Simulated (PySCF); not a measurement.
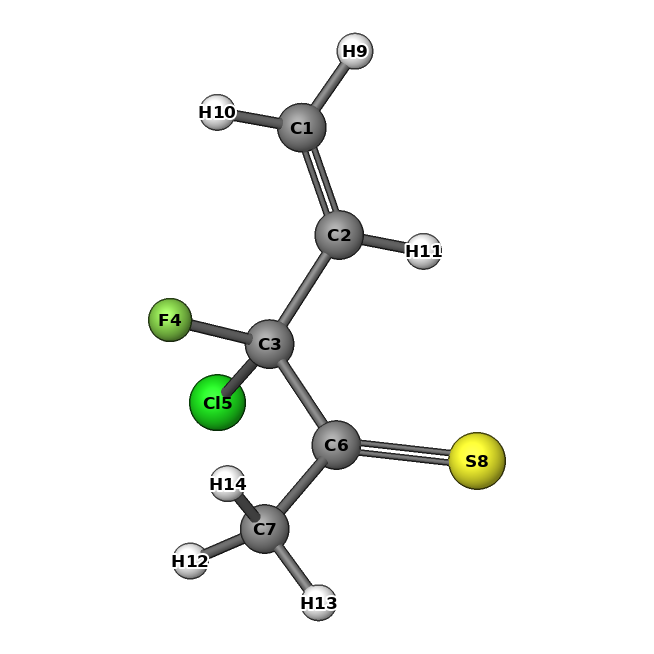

The questions are on isotropic NMR shieldings of the H atoms. The computed structure is the end point of a GFN2-xTB optimisation. No frequency run is at hand to confirm it as a minimum. Properties computed with GIAO PBE0/pcSseg-1 NMR shielding, non-relativistic, gas phase (PySCF 2.14.0).

**Which H atom is the most shielded (lowest chemical shift)?**

H13 (28.44 ppm).

**Which H atom is the least shielded (highest chemical shift)?**

H11 (24.26 ppm).

**How wide is the range of H shifts?**

4.18 ppm.

List the isotropic NMR shieldings of the H atoms.

| atom | σ (ppm) |
| --- | --- |
| H9 | 25.95 |
| H10 | 25.71 |
| H11 | 24.26 |
| H12 | 27.97 |
| H13 | 28.44 |
| H14 | 28.43 |

Time and hardware: the PBE0/pcSseg-1 NMR shielding run behind this (14 atoms in its input) took 45 s of wall time on one thread of Intel Xeon at 2.7 GHz, with a peak memory of 0.89 GiB. The host was shared, so the time is rough.
